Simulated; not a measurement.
Single-point calculation of TaCd$_{3}$

- system: TaCd$_{3}$ (4 atoms in the cell)
- method: DFT PBE, scalar-relativistic, plane waves, PAW, no spin polarisation

The structure was made by swapping elements on the sites of another compound; it need not be a known phase. It belongs to a series of runs on one base structure; here: BiF3 (D0_3) type (Fm-3m, No. 225). Figures and captions count atoms from 1; the log counts them from 0 in places.

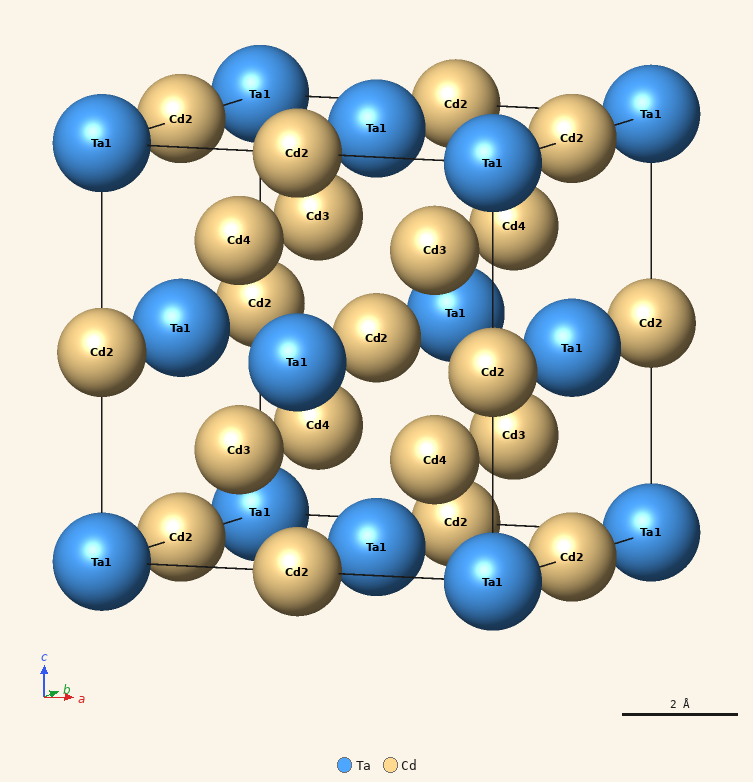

The structure as given in the input (spheres-only view of the cell 4 times as large as that of the calculation, set on its symmetry axes, seen slightly off an axis; atoms are numbered from 1 in the order of the input).

Input
```yaml
crystal:
  lattice:
    - [0.0, 3.694120989, 3.694120989]
    - [3.694120989, 0.0, 3.694120989]
    - [3.694120989, 3.694120989, 0.0]
  atoms:
    - { symbol: Ta, position: [0.0, 0.0, 0.0] }
    - { symbol: Cd, position: [0.5, 0.5, 0.5] }
    - { symbol: Cd, position: [0.25, 0.25, 0.25] }
    - { symbol: Cd, position: [0.75, 0.75, 0.75] }
basis:
  ecutwfc: 420
kpoints:
  mp_grid: { grid: [4, 4, 4] }
hamiltonian:
  xc: pbe
scf:
  occupations: { method: gaussian, width: 0.1 }
  lower_state_search: "off"
output:
  forces: true
  stress: true
  eigenvalues: true
```

Run on 1 thread of Arm Neoverse V2, 24 GiB of memory available, shared host.

Command:
```bash
dft run input.yaml --threads 1 --pin off --max-ram 2560MiB --backend cpu --events-out ev --progress --plain --runs-dir out
```

Output
```
Engine: dft, aarch64-unknown-linux-gnu
Pseudopotentials: kind: paw
Pseudopotential: Ta, paw, valence charge 13, recommended cutoff 420 eV (normal), Ta.paw
Pseudopotential: Cd, paw, valence charge 20, recommended cutoff 420 eV (normal), Cd.paw
Functional definition: PBE
  parameter kappa = 0.804
  parameter beta = 0.06672455060314922
  exchange = pbe_x(kappa = kappa, mu = beta*pi^2/3)
  correlation = pbe_c(beta = beta)
Crystal: 4 atoms, lattice volume = 100.824 Å³
Basis set: ecut = 420 eV, 1989 PW (Γ), exchange–correlation on 72×72×72 points (8 copies of the dense FFT grid, shifted against one another)
Bands: 44, of which v1, the nominal top of the filled ones, is band 37 counted from 1 (36 counted from 0)
Symmetry: 48 space group operations
Space group: Fm-3m (ITA 225), of the structure as read, at distance tolerance 4.7e-5 Å
k-points: 8 of 64
Non-local potential: Ta, projectors of the file, l = 0: 3, l = 1: 2, l = 2: 2, l = 3: 1
Non-local potential: Cd, projectors of the file, l = 0: 3, l = 1: 2, l = 2: 2, l = 3: 1
PAW form: soft (Blöchl's): semilocal exchange-correlation on the pseudo side does not see the compensation charge
PAW one-centre angular grid: Ta, 590 points (default); XC on 64 Gauss nodes
PAW one-centre angular grid: Cd, 590 points (default); XC on 64 Gauss nodes
Initial density: superposition of atomic densities (neutral atoms: chi_scale 0, normalization atom), corrected by the library's trained network
Initial wavefunctions: pseudopotential atomic-orbital guess
Functional: x = pbe(κ = 0.804, μ = 0.2195149727645171), c = pbe(β = 0.06672455060314922)
SCF iter   1: F=—  HF=-34692.550940 eV  |F-HF|=—  |Δ(HF+E_count)|=         —  Δρ=2.19e-3  dr2=4.63e-3  ethr=1.77e-3  ⟨swp⟩=5.9  Hψ=1184  notcnv=0
preconditioner: auto → Kerker (q_TF=auto, 2.585 Å⁻¹)  [metal: Δε(μ)=0.070 eV  Ē_g=9.349 eV  σ=0.100 eV  W_gap=0.38  n_scr=26 (ndim 8)  ℏωp=23.7 eV  f_vac=0.000  D(μ)=7.71/eV (n_scr^D=88)]
SCF iter   2: F=—  HF=-34692.551529 eV  |F-HF|=—  |Δ(HF+E_count)|=   5.89e-4  Δρ=1.25e-3  dr2=1.78e-3  ethr=6.34e-6  ⟨swp⟩=2.0  Hψ=517  notcnv=0
SCF iter   3: F=—  HF=-34692.551275 eV  |F-HF|=—  |Δ(HF+E_count)|=   2.54e-4  Δρ=3.22e-4  dr2=2.34e-4  ethr=2.44e-6  ⟨swp⟩=1.9  Hψ=375  notcnv=0
SCF iter   4: F=—  HF=-34692.551219 eV  |F-HF|=—  |Δ(HF+E_count)|=   5.60e-5  Δρ=1.09e-4  dr2=8.99e-6  ethr=3.20e-7  ⟨swp⟩=2.0  Hψ=451  notcnv=0
SCF iter   5: F=—  HF=-34692.551201 eV  |F-HF|=—  |Δ(HF+E_count)|=   1.84e-5  Δρ=3.20e-5  dr2=1.45e-6  ethr=1.23e-8  ⟨swp⟩=2.1  Hψ=571  notcnv=0
SCF iter   6: F=—  HF=-34692.551200 eV  |F-HF|=—  |Δ(HF+E_count)|=   1.60e-7  Δρ=9.70e-6  dr2=1.02e-7  ethr=1.99e-9  ⟨swp⟩=2.0  Hψ=504  notcnv=0
SCF iter   7: F=-34692.551201 eV  HF=-34692.551201 eV  |F-HF|=3.59e-9  |Δ(HF+E_count)|=   9.36e-9  Δρ=2.63e-6  dr2=7.14e-9  ethr=1.37e-10  ⟨swp⟩=7.4  Hψ=1222  notcnv=0
SCF 1 converged in 7 iterations: F = -34692.551201 eV  dr2 = 7.14e-9
  greatest PAW one-centre occupation: 1.000 electrons in one spin orbital (limit 2), on the Cd atom at site 3 (counted from 0), in its partial waves of l = 0
SCF converged after 7 iterations
Free energy (F): -34692.551201 eV
Harris-Foulkes:  -34692.551201 eV  (|F-HF|=3.59e-9)
Internal energy: -34692.512440 eV  (E = F + TS)
E sigma→0 (E₀):  -34692.531820 eV
Entropy (-TS):   -0.038760 eV (-9.690 meV/atom)
Fermi energy:    12.271582 eV
--- Per-component energies (eV) ---
  E_band       = -1503.015655
  E_kinetic    = 1867.501664
  E_local      = -10514.901337  (includes V_loc(G=0)·N_el)
  E_nonlocal   = 110.134771
  E_hartree    = 4810.903788
  E_xc         = -742.896178
  E_vxc        = -861.228810  (∫ρ·V_xc dr)
  E_paw        = -20641.768117  (= ΣΔE_a)
  E_vpaw       = -1726.334766  (= ΣTr[D̂ρ^β])
  E_aug_tail   = 0.000160  (compensation charges beyond the density's cutoff)
  E_ewald      = -9581.487191
  E_smearing   = -0.038760  (= −TS)
  E_closure    = 0.000000  (closes the sum)
  Σ components = -34692.551201   (vs F -34692.551201, Δ=0.00e0)
--- Forces (eV/Å), atoms counted from 1 ---
  atom   1  Ta    -0.00000000     0.00000000     0.00000000
  atom   2  Cd     0.00000000     0.00000000     0.00000000
  atom   3  Cd    -0.00000000    -0.00000000    -0.00000000
  atom   4  Cd    -0.00000000     0.00000000    -0.00000000
  max |Σ_I F_I| component: 3.24e-17 eV/Å
--- Stress (GPa, compression-positive) ---
      -10.960203       0.000000      -0.000000
       -0.000000     -10.960203       0.000000
       -0.000000       0.000000     -10.960203
  P = ⅓ Tr σ = -10.9602 GPa (-109.602 kbar)
--- Band table (eV; the first three rows and the last of 8) ---
  k-point 0: bands = ["-90.5649", "-90.3241", "-90.3240", "-56.7506", "-51.6173", "-51.6173", "-51.6173", "-51.3707", "-51.3707", "-51.3707", "-51.3692", "-51.3692", "-51.3692", "-23.1558", "-23.1558", "-23.1558", "3.2787", "3.2787", "3.4165", "3.4165", "3.4165", "3.6250", "3.6250", "3.6250", "3.9146", "3.9146", "4.0099", "4.0099", "4.0099", "4.0824", "4.0824", "4.5655", "11.1282", "11.1282", "11.1282", "12.5416", "12.5416", "12.8919", "13.9265", "14.7991", "14.7991", "14.7991", "16.3566", "16.3566"]
  k-point 1: bands = ["-90.5649", "-90.3241", "-90.3240", "-56.7506", "-51.6173", "-51.6173", "-51.6173", "-51.3705", "-51.3705", "-51.3704", "-51.3695", "-51.3694", "-51.3694", "-23.1563", "-23.1559", "-23.1559", "3.3496", "3.3553", "3.3553", "3.3736", "3.3736", "3.6871", "3.6871", "3.7482", "3.8887", "3.8887", "3.9021", "3.9671", "3.9671", "4.0741", "4.0741", "5.1827", "9.4437", "11.1639", "11.1639", "12.2306", "12.2306", "12.3836", "13.5562", "14.9830", "15.0070", "15.0070", "15.8370", "15.8370"]
  k-point 2: bands = ["-90.5649", "-90.3241", "-90.3241", "-56.7506", "-51.6173", "-51.6173", "-51.6172", "-51.3700", "-51.3700", "-51.3700", "-51.3699", "-51.3698", "-51.3698", "-23.1567", "-23.1559", "-23.1559", "3.3335", "3.3335", "3.3782", "3.4651", "3.4651", "3.7074", "3.7447", "3.7447", "3.8226", "3.8226", "3.8409", "3.9416", "3.9416", "4.0579", "4.0579", "6.8929", "7.0829", "10.9976", "10.9976", "11.7476", "12.4979", "12.4979", "12.7476", "14.1332", "14.1332", "15.8061", "16.2431", "16.2431"]
  k-point 7: bands = ["-90.5649", "-90.3241", "-90.3241", "-56.7506", "-51.6174", "-51.6173", "-51.6173", "-51.3709", "-51.3707", "-51.3699", "-51.3699", "-51.3691", "-51.3691", "-23.1564", "-23.1564", "-23.1561", "3.3259", "3.3259", "3.3376", "3.3640", "3.4944", "3.7161", "3.7162", "3.7162", "3.8242", "3.8409", "3.9210", "3.9210", "4.0069", "4.0069", "4.1270", "8.2246", "8.4376", "8.4376", "9.0120", "12.1568", "12.1568", "12.3603", "12.4918", "13.3024", "15.5991", "16.6031", "16.6055", "16.6055"]
```

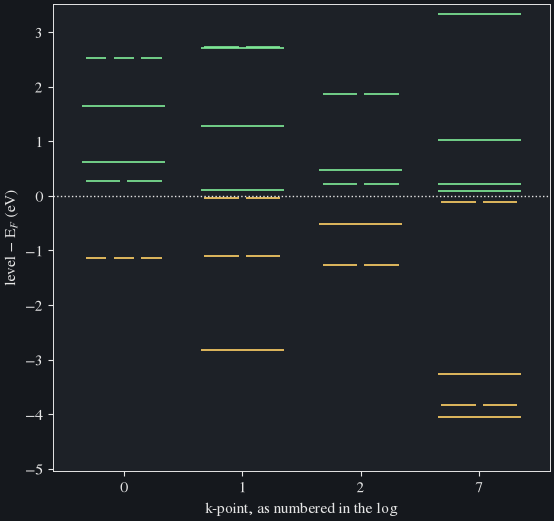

Kohn–Sham levels near the Fermi level (dotted) at the few k-points that the log prints; levels within 0.02 eV of each other stand side by side. The system is metallic on the full mesh.

Summary

- outcome: converged
- space group (tolerance 0.01 Å): Fm-3m (225)
- electrons treated: 73
- free energy: −34692.5512 eV
- Fermi energy: 12.272 eV
- gap on the k-point mesh: none (metallic)
- pressure: −10.96 GPa
- largest force (length of the vector): under 0.001 eV/Å
- wall time: 1.9 s
- peak memory: 0.33 GiB

Spin–orbit coupling is left out, which matters for Ta. The cell is under a tension of 11.0 GPa at this level, so it is not at its equilibrium volume.
